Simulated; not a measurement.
# A MgS/LiCl heterostructure: alignment and tunnelling, part 2 of 5

Is the second crystal in MgS/LiCl a barrier for electrons, for holes, or both? The lead is MgS rock salt(001) and the layer set into it LiCl rock salt(001), on a common net of side 3.698 Å (+0.0 % and +1.6 % against typed lattice constants near PBE's). Layer spacings come from each crystal relaxed along the normal on that net, and the joins take the mean spacing. The first steps treat the bulk crystals alone. r2SCAN has lattice constants of its own, so the true strain differs.

r2SCAN DFT, plane waves, PAW files (the session's first sound run).

So far. Step 3 (Band edges, strain 0, crystal MgS rock salt(001)): The searched edges give 3.41 eV, as on the mesh.

The structure was built from a prototype and need not be the compound's stable phase.

**4. Relaxing along the normal, strain 0.0155, crystal LiCl rock salt(001)**

System of this step: LiCl. Symmetry: I4/mmm, No. 139, tetragonal system. Conventional cell: a = 3.698 Å, b = 3.698 Å, c = 5.094 Å, α = 90.00°, β = 90.00°, γ = 90.00°. Nearest to Cl lie 6 Li at 2.55 to 2.61 Å. Nearest to Li lie 6 Cl at 2.55 to 2.61 Å. Farther neighbours and most contacts between anions are not listed.

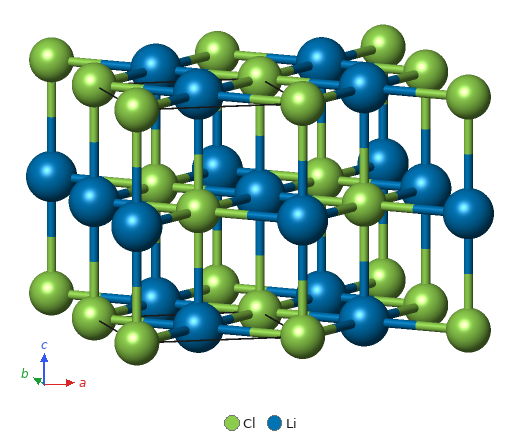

The cell of this step (chlorine green, lithium blue). 2×2×1 cells are drawn. Some periodic images of atoms are drawn too.

The crystal is held to the common net and relaxed along the normal.

input.yaml reads:

```yaml
crystal:
  lattice:
    - [3.698, 0.0, 0.0]
    - [0.0, 3.698, 0.0]
    - [0.0, 0.0, 5.0941667724]
  atoms:
    - { symbol: Cl, position: [0.0, 0.0, 0.0] }
    - { symbol: Li, position: [0.5, 0.5, 0.0] }
    - { symbol: Cl, position: [0.5, 0.5, 0.5] }
    - { symbol: Li, position: [0.0, 0.0, 0.5] }
kpoints:
  mp_grid: { grid: [6, 6, 6] }
scf:
  occupations: { method: fixed }
  max_iter: 120
hamiltonian:
  xc: r2scan
output: {}
relax:
  f_tol: 0.01
  max_steps: 40
  cell: { fix: [a, b, angles] }
```

The run is started by

```console
dft run input.yaml --threads 4 --pin off --max-ram 10240MiB --backend cpu --events-out ev --progress --plain --runs-dir out
```

Numbers of over 12 decimals in the logs are rounded to 6 here.

The program printed:

```text
[...]
Crystal: 4 atoms, lattice volume = 69.664 Å³
Basis set: ecut = 500 eV, 1787 PW (Γ), exchange–correlation on 108×108×160 points (64 copies of the dense FFT grid, shifted against one another)
Bands: 14, of which v1, the nominal top of the filled ones, is band 10 counted from 1 (9 counted from 0)
Symmetry: 32 space group operations
[...]
k-points: 40 of 216
[...]
SCF iter   1: F=—  HF=-2585.531648 eV  |F-HF|=—  |Δ(HF+E_count)|=         —  Δρ=4.34e-3  dr2=6.41e-3  dr2_τ=3.74e-3  ethr=1.77e-3  ⟨swp⟩=5.0  Hψ=2780  notcnv=0  defer=80
[...]
SCF iter   6: F=-2585.570994 eV  HF=-2585.570994 eV  |F-HF|=1.20e-9  |Δ(HF+E_count)|=   3.44e-8  Δρ=7.43e-7  dr2=5.13e-10  dr2_τ=1.50e-10  ethr=6.15e-11  ⟨swp⟩=2.0  Hψ=1762  notcnv=0
SCF 1 converged in 6 iterations: F = -2585.570994 eV  dr2 = 5.13e-10
[...]
relax step   1: F+E_penalty+E_count = -2585.57099383 eV  Δ(F+E_penalty+E_count) = +0.000e0 eV  max|allowed force component| = 1.181e-29 eV/Å  Δτ_max = 0.0000 Å  P = -1.283 GPa  Ω = 69.664 Å³  fix = [a, b, alpha, beta, gamma]  reactions: a -1.550, b -1.550 GPa  (6 SCF iters, dr2 threshold 1.00e-7 eV, accepted)
Crystal: 4 atoms, lattice volume = 69.290 Å³
Basis set: ecut = 500 eV, 1771 PW (Γ), exchange–correlation on 108×108×160 points (64 copies of the dense FFT grid, shifted against one another)
[...]
SCF iter   3: F=-2585.572394 eV  HF=-2585.572394 eV  |F-HF|=3.71e-7  |Δ(HF+E_count)|=   2.43e-6  Δρ=2.67e-5  dr2=3.14e-7  dr2_τ=3.21e-8  ethr=2.00e-9  ⟨swp⟩=3.4  Hψ=2319  notcnv=0
SCF 2 converged in 3 iterations: F = -2585.572394 eV  dr2 = 3.14e-7
relax step   2: F+E_penalty+E_count = -2585.57239404 eV  Δ(F+E_penalty+E_count) = -1.400e-3 eV  max|allowed force component| = 1.335e-29 eV/Å  Δτ_max = 0.0000 Å  P = -1.106 GPa  Ω = 69.290 Å³  energy of the carried Pulay correction = +2.483e-5 eV  fix = [a, b, alpha, beta, gamma]  reactions: a -1.445, b -1.445 GPa  (3 SCF iters, dr2 threshold 4.00e-7 eV, accepted)
Crystal: 4 atoms, lattice volume = 68.790 Å³
Basis set: ecut = 500 eV, 1755 PW (Γ), exchange–correlation on 108×108×160 points (64 copies of the dense FFT grid, shifted against one another)
[...]
SCF iter   4: F=-2585.573056 eV  HF=-2585.573056 eV  |F-HF|=8.87e-8  |Δ(HF+E_count)|=   6.89e-7  Δρ=1.57e-5  dr2=7.85e-8  dr2_τ=4.05e-9  ethr=2.00e-9  ⟨swp⟩=4.0  Hψ=1720  notcnv=0
SCF 3 converged in 4 iterations: F = -2585.573056 eV  dr2 = 7.85e-8
relax step   3: F+E_penalty+E_count = -2585.57305629 eV  Δ(F+E_penalty+E_count) = -6.623e-4 eV  max|allowed force component| = 8.246e-30 eV/Å  Δτ_max = 0.0000 Å  P = -0.853 GPa  Ω = 68.790 Å³  energy of the carried Pulay correction = +5.828e-5 eV  fix = [a, b, alpha, beta, gamma]  reactions: a -1.297, b -1.297 GPa  (4 SCF iters, dr2 threshold 4.00e-7 eV, accepted)
[...]
SCF iter   1: F=—  HF=-2585.572995 eV  |F-HF|=—  |Δ(HF+E_count)|=         —  Δρ=2.04e-5  dr2=9.39e-8  dr2_τ=6.92e-8  ethr=6.43e-7  ⟨swp⟩=2.6  Hψ=4109  notcnv=0  defer=80
eigensolver tolerance schedule: the retry pair's looser diagonalisation over-reported the residual by 1369.76 of it (diagonalisation noise at 0.40 of the residual, at the tolerance the schedule requests for it); recorded, not acted on — ethr = c·dr2/N_el stays at c = 1.0e-1
[...]
SCF iter   2: F=—  HF=-2585.572995 eV  |F-HF|=—  |Δ(HF+E_count)|=   7.03e-7  Δρ=1.00e-5  dr2=2.21e-8  dr2_τ=4.06e-9  ethr=4.69e-10  ⟨swp⟩=2.2  Hψ=966  notcnv=0  defer=35
[...]
SCF iter   5: F=-2585.572995 eV  HF=-2585.572995 eV  |F-HF|=4.55e-13  |Δ(HF+E_count)|=  6.78e-11  Δρ=8.16e-8  dr2=4.63e-12  dr2_τ=6.03e-13  ethr=1.00e-12  ⟨swp⟩=4.0  Hψ=1840  notcnv=0
SCF 4 converged in 5 iterations: F = -2585.572995 eV  dr2 = 4.63e-12
relax step   4: F+E_penalty+E_count = -2585.57299536 eV  Δ(F+E_penalty+E_count) = +6.094e-5 eV  max|allowed force component| = 5.337e-30 eV/Å  Δτ_max = 0.0000 Å  P = -0.853 GPa  Ω = 68.790 Å³  fix = [a, b, alpha, beta, gamma]  reactions: a -1.296, b -1.296 GPa  stress off target by 3.34e-2 GPa on what of the cell is left free  SCF on the basis re-selected at this cell (its energy is not comparable with the rows above)  (5 SCF iters)
[...]
SCF converged after 5 iterations
Free energy (F): -2585.572995 eV
[...]
Internal energy: -2585.572995 eV  (E = F + TS)
E sigma→0 (E₀):  -2585.572995 eV
Fermi energy:    1.196006 eV
[...]
--- Stress (GPa, compression-positive) ---
       -1.296193       0.000000       0.000000
        0.000000      -1.296193       0.000000
        0.000000       0.000000       0.033439
  P = ⅓ Tr σ = -0.8530 GPa (-8.530 kbar)
--- Relaxed structure (3 steps of the walk, 3 accepted, 1 SCFs on fresh bases) ---
[...]
cell:  # Å, volume = 68.7904 Å³
    - [3.698, 0, 0.0]
    - [0, 3.698, 0.0]
    - [0.0, 0.0, 5.030301]
  atoms:
    - { symbol: Cl, position: [0, 0, 0] }
    - { symbol: Li, position: [0.500000, 0.500000, 0] }
    - { symbol: Cl, position: [0.500000, 0.500000, 0.500000] }
    - { symbol: Li, position: [0, 0, 0.500000] }
```

Run time: 4.3 s. Hardware: 4 threads of Arm Neoverse V2, shared host; peak memory 0.49 GiB.

Relaxation path:

```csv
step,energy less that of the first step (eV),largest force component (eV/Å),pressure (GPa),volume (Å³)
1,0.0000,0.0000,-1.28,69.66
2,-0.0014,0.0000,-1.11,69.29
3,-0.0021,0.0000,-0.85,68.79
4*,-0.0020,0.0000,-0.85,68.79
```

Relaxation steps marked * repeat the geometry before them on a plane-wave basis chosen anew for their cell, so energy and pressure can jump there.

Forces are held to the 32 operations that the run works with; a distortion that breaks them can't arise in this run.

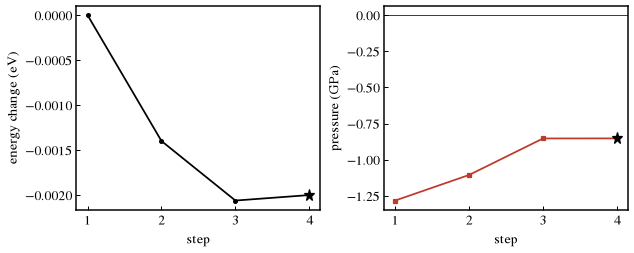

Energy and pressure along the relaxation. Stars mark steps on a basis chosen anew.

```csv
"conventional cell, symmetrised",before,after,change
a (Å),3.698,3.698,+0.0 %
b (Å),3.698,3.698,+0.0 %
c (Å),5.094,5.030,-1.3 %
volume (Å³/atom),17.42,17.20,-1.3 %
```

Final coordinates:

```xyz
4
Lattice="3.6980 0.0000 0.0000 0.0000 3.6980 0.0000 0.0000 0.0000 5.0303" Properties=species:S:1:pos:R:3 pbc="T T T"
Cl    0.0000    0.0000    0.0000
Li    1.8490    1.8490    0.0000
Cl    1.8490    1.8490    2.5152
Li    0.0000    0.0000    2.5152
```

Numbers from this step:

* free energy: -2585.5730 eV
* Fermi energy: 1.196 eV
* pressure: -0.8530 GPa

**5. Band edges, strain 0.0155, crystal LiCl rock salt(001)**

The band edges of the next crystal.

input.yaml reads:

```yaml
crystal:
  lattice:
    - [3.698, 0.0, 0.0]
    - [0.0, 3.698, 0.0]
    - [0.0, 0.0, 5.0303006749]
  atoms:
    - { symbol: Cl, position: [0.0, 0.0, 0.0] }
    - { symbol: Li, position: [0.5, 0.5, 0.0] }
    - { symbol: Cl, position: [0.5, 0.5, 0.5] }
    - { symbol: Li, position: [0.0, 0.0, 0.5] }
kpoints:
  mp_grid: { grid: [8, 8, 6] }
  band_path: { path: [VBM, CBM], npoints: 24 }
scf:
  occupations: { method: fixed }
  max_iter: 120
hamiltonian:
  xc: r2scan
output:
  eigenvalues: true
checkpoint:
  write: LiCl.run
  compress: false
  write_wavefunctions: false
```

The program printed:

```text
[...]
Crystal: 4 atoms, lattice volume = 68.790 Å³
Basis set: ecut = 500 eV, 1755 PW (Γ), exchange–correlation on 108×108×160 points (64 copies of the dense FFT grid, shifted against one another)
Bands: 14, of which v1, the nominal top of the filled ones, is band 10 counted from 1 (9 counted from 0)
Symmetry: 32 space group operations
[...]
k-points: 60 of 384
[...]
SCF iter   1: F=—  HF=-2585.532857 eV  |F-HF|=—  |Δ(HF+E_count)|=         —  Δρ=4.35e-3  dr2=6.27e-3  dr2_τ=3.96e-3  ethr=1.77e-3  ⟨swp⟩=5.0  Hψ=4217  notcnv=0  defer=115
[...]
SCF iter   6: F=-2585.573040 eV  HF=-2585.573040 eV  |F-HF|=1.60e-9  |Δ(HF+E_count)|=   3.87e-8  Δρ=7.88e-7  dr2=4.80e-10  dr2_τ=1.86e-10  ethr=7.82e-11  ⟨swp⟩=2.6  Hψ=3668  notcnv=0
SCF 1 converged in 6 iterations: F = -2585.573040 eV  dr2 = 4.80e-10
[...]
SCF converged after 6 iterations
Free energy (F): -2585.573040 eV
[...]
Internal energy: -2585.573040 eV  (E = F + TS)
E sigma→0 (E₀):  -2585.573040 eV
Fermi energy:    1.195949 eV
[...]
--- Band table (eV; the first three rows and the last of 60) ---
  k-point 0: bands = [... 6 lower, -0.0034, 1.0805, 1.1959, 1.1959, 8.2694, 9.6808, 9.9355, 13.5564]
  k-point 1: bands = [... 6 lower, 0.0674, 0.8799, 1.1042, 1.1042, 8.6020, 9.8217, 10.0893, 13.3178]
  k-point 2: bands = [... 6 lower, 0.2670, 0.3566, 0.8634, 0.8634, 9.4954, 10.2386, 10.5464, 12.2672]
  k-point 59: bands = [... 6 lower, -0.8500, -0.8500, 0.0306, 0.0306, 11.5398, 11.5398, 12.2636, 12.2636]
```

Run time: 3.6 s. Hardware: 4 threads; peak memory 0.45 GiB.

Numbers from this step:

```yaml
gap_on_the_k_mesh: 7.073 eV
gap_on_path: 7.073 eV, by band count; negative where bands overlap
edge_places_on_path: 7.37e-4, 0.00424 1/A along the path
```

Electronic bands along the path, in eV, zero at the Fermi level (highest filled level under fixed occupations); v1 is the highest filled band, c1 the lowest empty one:

```csv
point,v4,v3,v2,v1,c1
VBM,-1.20,-0.12,0.00,0.00,7.07
CBM,-1.20,-0.12,0.00,0.00,7.07
```

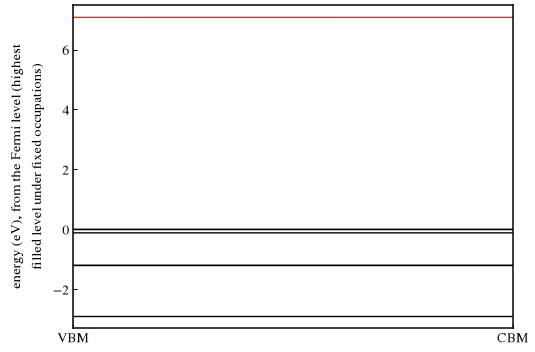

Electronic bands along the path; lines of filled and empty bands in two colours.

The searched edges give 7.07 eV, as on the mesh.

**6. T(E) of the stack, stack MgS 7 / LiCl 1, barrier thickness 2.55 Å**

This step: r2SCAN DFT, plane waves, PAW files; ballistic transmission by layer matching, the first crystal as both leads.

System of this step: MgS (7) / LiCl (1). The cell holds 16 atoms: 7 S, 7 Mg, 1 Cl and 1 Li. Cell: a = 3.698 Å, b = 3.698 Å, c = 20.667 Å, α = 90.0°, β = 90.0°, γ = 90.0°. Regions: 0: MgS, 14 atoms (7 S and 7 Mg); 1: LiCl, 2 atoms (1 Cl and 1 Li). The structure's axis is c.

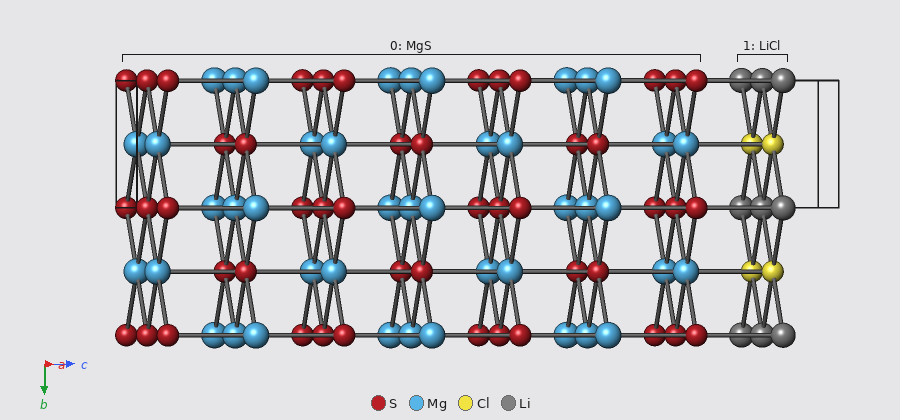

The cell of this step (sulfur red, magnesium blue, chlorine yellow, lithium grey). 2×2×1 cells are drawn. Some periodic images of atoms are drawn too.

The layer is set into the first crystal, whose middle serves as both leads. T(E) is solved over a window about the lead's gap, at the wavevectors (0, 0).

input.yaml reads:

```yaml
crystal:
  lattice:
    - [3.698, 0.0, 0.0]
    - [0.0, 3.698, 0.0]
    - [0.0, 0.0, 20.6674687496]
  atoms:
    - { symbol: S, position: [0.0, 0.0, 0.0] }
    - { symbol: Mg, position: [0.5, 0.5, 0.0] }
    - { symbol: S, position: [0.5, 0.5, 0.1254719858] }
    - { symbol: Mg, position: [0.0, 0.0, 0.1254719858] }
    - { symbol: S, position: [0.0, 0.0, 0.2509439715] }
    - { symbol: Mg, position: [0.5, 0.5, 0.2509439715] }
    - { symbol: S, position: [0.5, 0.5, 0.3764159573] }
    - { symbol: Mg, position: [0.0, 0.0, 0.3764159573] }
    - { symbol: S, position: [0.0, 0.0, 0.501887943] }
    - { symbol: Mg, position: [0.5, 0.5, 0.501887943] }
    - { symbol: S, position: [0.5, 0.5, 0.6273599288] }
    - { symbol: Mg, position: [0.0, 0.0, 0.6273599288] }
    - { symbol: S, position: [0.0, 0.0, 0.7528319145] }
    - { symbol: Mg, position: [0.5, 0.5, 0.7528319145] }
    - { symbol: Cl, position: [0.5, 0.5, 0.8764159573] }
    - { symbol: Li, position: [0.0, 0.0, 0.8764159573] }
kpoints:
  mp_grid: { grid: [8, 8, 1] }
scf:
  occupations: { method: fixed }
  max_iter: 120
hamiltonian:
  xc: r2scan
output:
  eigenvalues: true
  transmission:
    leads: [[6, 8]]
    kpoints: [[0.0, 0.0]]
    e_range: [-1.5, 5.4]
    de: 0.09
  write_potential: true
  write_density: true
  volumetric_format: npy
```

The program printed:

```text
[...]
Crystal: 16 atoms, lattice volume = 282.632 Å³
Basis set: ecut = 500 eV, 7195 PW (Γ), exchange–correlation on 108×108×640 points (64 copies of the dense FFT grid, shifted against one another)
Bands: 77, of which v1, the nominal top of the filled ones, is band 61 counted from 1 (60 counted from 0)
Symmetry: 16 space group operations
[...]
k-points: 15 of 64
[...]
SCF iter   1: F=—  HF=-21141.255945 eV  |F-HF|=—  |Δ(HF+E_count)|=         —  Δρ=6.58e-3  dr2=5.07e-2  dr2_τ=5.16e-2  ethr=1.77e-3  ⟨swp⟩=4.5  Hψ=3663  notcnv=0  defer=181
[...]
SCF iter   7: F=-21141.593262 eV  HF=-21141.593262 eV  |F-HF|=5.17e-10  |Δ(HF+E_count)|=   2.71e-8  Δρ=2.01e-6  dr2=1.71e-8  dr2_τ=3.61e-10  ethr=8.20e-11  ⟨swp⟩=16.4  Hψ=6224  notcnv=0
SCF 1 converged in 7 iterations: F = -21141.593262 eV  dr2 = 1.71e-8
[...]
transmission: 4 of 30 steps passed
transmission: 12 of 30 steps passed
[...]
transmission: 30 of 30 steps passed
SCF converged after 7 iterations
Free energy (F): -21141.593262 eV
[...]
Internal energy: -21141.593262 eV  (E = F + TS)
E sigma→0 (E₀):  -21141.593262 eV
Fermi energy:    5.749259 eV
[...]
--- Band table (eV; the first three rows and the last of 15) ---
  k-point 0: bands = [... 57 lower, 5.4923, 5.6191, 5.7493, 5.7493, 9.3489, 9.8755, 10.0399, 10.5750, ... 12 higher]
  k-point 1: bands = [... 57 lower, 5.4957, 5.5120, 5.6054, 5.7290, 9.7599, 10.2448, 10.4703, 11.0217, ... 12 higher]
  k-point 2: bands = [... 57 lower, 5.3422, 5.4096, 5.4799, 5.6463, 10.4147, 10.8248, 11.0049, 11.4393, ... 12 higher]
  k-point 14: bands = [... 57 lower, 4.0412, 4.0412, 4.1399, 4.1982, 9.1199, 9.5521, 10.0361, 10.1359, ... 12 higher]
--- Transmission ---
  basis      : 145 plane waves across, 30 finite elements along
  points     : 1, as listed
  energies   : 77 from -1.500000 to 5.340000 eV about the Fermi level, 0.090000 eV apart; the leads are filled to 1.685296 eV, and channels, transmission and decay are at 1.650000 eV
  crystal 0  : S1Mg1, at the sites [6, 8], period 2.5932 Å, over 18.15 Å; its Hamiltonian steps by up to 1.3 meV
    offset         : up to 0.0000 Å between an atom of the period and one for which it stands
    channels       : 0.000000e0 a spin
    conductance    : none, the energies end too early or step too widely for 300 K: set another output.transmission.e_range or a lower de, or, where they end at an eighth of basis.ecutwfc, a higher one
    slowest decay  : 0.2662 /Å at (0.0000, 0.0000)
  junction   : crystal 0 to crystal 0, 8.38 to 26.45 Å
    transmission   : 0.000000e0 a spin
[...]
```

The job ended after 14 s (4 threads; peak memory 1.4 GiB; 54 s of CPU time).

A gap read on the k-mesh alone can miss the band edges.

Numbers from this step:

| Property | Result |
| --- | --- |
| free energy | -21141.5933 eV |
| Fermi energy | 5.749 eV |
| gap on the k-mesh | 3.371 eV |
| potential step in the lower lead | 1.3 meV |
| slowest decay in the lead, at its filling level | 0.2662 Å⁻¹ |

One spin. Transmission, mean over the listed wavevectors against energy, zero at the highest filled level on the SCF mesh:

```csv
energy (eV),"transmission, mean over the listed wavevectors"
-1.5000,0.412
-1.2300,0.506
-1.0500,0.526
-0.9600,0.525
-0.7800,0.506
-0.5100,0.433
-0.2400,0.292
0.0300,0.0296
0.2100,0
0.4800,0
0.7500,0
1.0200,0
1.2900,0
1.4700,0
1.7400,0
2.0100,0
2.2800,0
2.4600,0
2.7300,0
3.0000,0
3.2700,0
3.5400,0.0274
3.7200,0.133
3.9900,0.364
4.2600,0.704
4.5300,0.988
4.7100,0.905
4.9800,1.14
5.2500,1.46
```

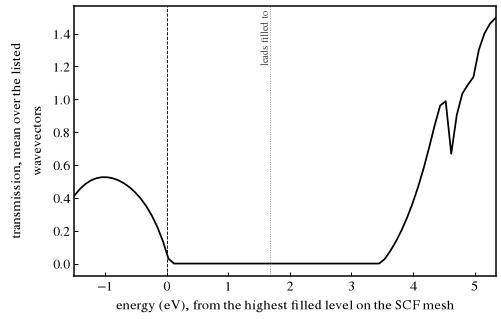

Transmission, mean over the listed wavevectors against energy.

Lower lead, k parallel (0, 0); values up to 1.5 1/Å, a degenerate pair printed once or twice; energies at which all values exceed this have no row. The Im kz of the slowest decaying states by energy, zero at the highest filled level on the SCF mesh:

```csv
energy (eV),decay 1 (Å⁻¹),decay 2 (Å⁻¹),decay 3 (Å⁻¹),decay 4 (Å⁻¹)
-1.500,0.751,1.31,-,-
-0.960,0.715,1.26,-,-
-0.510,0.682,1.21,-,-
0.030,0.640,1.15,-,-
0.480,0.169,0.294,0.601,1.10
1.020,0.232,0.414,0.549,1.03
1.470,0.259,0.471,0.501,0.973
2.010,0.274,0.433,0.516,0.896
2.460,0.274,0.364,0.538,0.827
3.000,0.252,0.261,0.554,0.734
3.540,0.231,0.559,0.627,1.44
3.990,0.189,0.521,0.557,1.40
4.530,0.0846,0.351,0.547,1.35
4.980,0.533,1.30,1.46,-
```

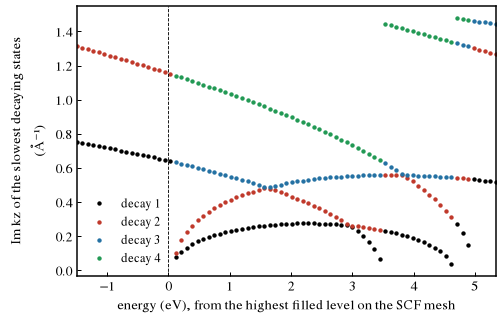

Im kz of the slowest decaying states, plotted against energy.

Lower lead, k parallel (0, 0). Table of Re kz of states that move upwards by energy, zero at the highest filled level on the SCF mesh:

```csv
energy (eV),channel 1 (Å⁻¹),channel 2 (Å⁻¹),channel 3 (Å⁻¹)
-1.500,-0.931,-0.931,-0.415
-0.960,-0.620,-0.620,-0.311
-0.510,-0.420,-0.420,-0.217
0.030,-0.106,-0.106,-0.0249
0.480,-,-,-
1.020,-,-,-
1.470,-,-,-
2.010,-,-,-
2.460,-,-,-
3.000,-,-,-
3.540,-1.12,-,-
3.990,-0.946,-,-
4.530,-0.825,-,-
4.980,-1.16,-0.742,0.152
```

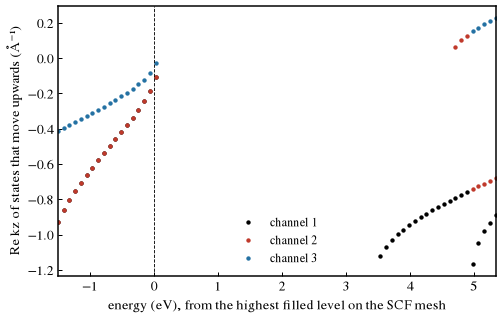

Re kz of states that move upwards, plotted against energy.

At the listed wavevectors the lead's channels close after +0.03 eV and open again at +3.54 eV (grid energies). At +3.74 eV, 0.2 eV over the upper of these grid energies, the mean transmission is 0.15, and at -0.17 eV it is 0.24. In the worse lead the potential repeats within 1.3 meV, which the program lets pass.

(Continued in part 3 of 5.)

[Logs are printed without paths, hosts, clocks, repeated set-up lines and the standing remarks that a program may print on its own settings, such as how far it seeks lower states.]

[Hosts, paths, dates, database ids (printed as entryN), source tags and the programs' standing remarks are cut or masked in the printed files.]
